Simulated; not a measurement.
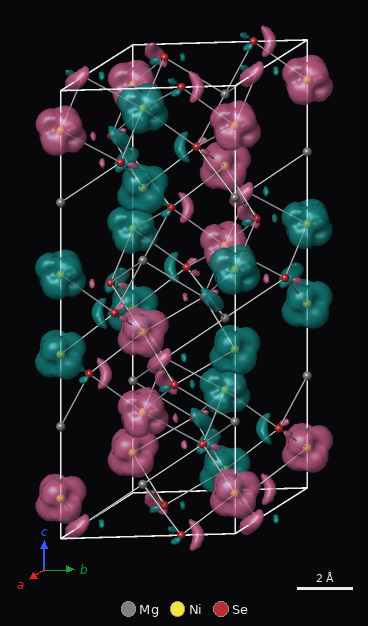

*MgNi2Se3. Isosurfaces of the magnetisation density (up minus down) at +0.015 (teal) and −0.015 e/Å³ (pink), seen slightly off an axis. Sticks mark near contacts.*

Space group R-3c (the run itself found R32); a structure generated by program, which may or may not match a known phase; the program warned that this state isn't the lowest known; spin-polarised.

Method: DFT PBE, scalar-relativistic, plane waves, PAW.

The density is the valence pseudo-density of a PAW calculation; it isn't the true density close to the nuclei.

```
CELL_PARAMETERS angstrom
6.47415 0.00000 0.00000
-3.23708 5.60678 0.00000
0.00000 0.00000 17.27953
ATOMIC_POSITIONS crystal
Mg 0.66667 0.33333 0.08333
Mg 0.33333 0.66667 0.41667
Mg 0.00000 0.00000 0.75000
Mg 0.00000 0.00000 0.25000
Mg 0.66667 0.33333 0.58333
Mg 0.33333 0.66667 0.91667
Ni 0.00000 0.00000 0.08900
Ni 0.66667 0.33333 0.42233
Ni 0.33333 0.66667 0.75567
Ni 0.66667 0.33333 0.24433
Ni 0.33333 0.66667 0.57767
Ni 0.00000 0.00000 0.91100
Ni 0.33333 0.66667 0.07767
Ni 0.00000 0.00000 0.41100
Ni 0.66667 0.33333 0.74434
Ni 0.33333 0.66667 0.25566
Ni 0.00000 0.00000 0.58900
Ni 0.66667 0.33333 0.92233
Se 0.02480 0.35813 0.16667
Se 0.69146 0.69146 0.50000
Se 0.35813 0.02480 0.83333
Se 0.64187 0.66667 0.16667
Se 0.30854 0.00000 0.50000
Se 0.97520 0.33333 0.83333
Se 0.33333 0.97520 0.16667
Se 0.00000 0.30854 0.50000
Se 0.66667 0.64187 0.83333
Se 0.69146 0.00000 0.00000
Se 0.35813 0.33333 0.33333
Se 0.02480 0.66667 0.66667
Se 0.30854 0.30854 0.00000
Se 0.97520 0.64187 0.33333
Se 0.64187 0.97520 0.66667
Se 0.00000 0.69146 0.00000
Se 0.66667 0.02480 0.33333
Se 0.33333 0.35813 0.66667
```

Where is the spin, and how is it ordered?

The largest spin moments sit on Ni: +0.6 μB (×6) and −0.6 μB (×6) in one cell of 36 atoms: antiferromagnetic in this solution, which needn't be the ground state, with nearest magnetic neighbours parallel and the sign changing further off. The cell of the calculation (12 atoms) carries 0.0 μB of net spin moment.

Run time: the run behind this (12 atoms in its input, 3 SCF iterations) needed 5.8 min of wall time on 4 threads of Intel Xeon at 2.5 GHz (Skylake/Cascade Lake), with a peak memory of 2.2 GiB. The command was `dft run input.yaml --threads 4 --pin off --max-ram 8192MiB --backend cpu --events-out ev --progress --plain --runs-dir out`. The host was shared, so the time is rough. The program was a development build.
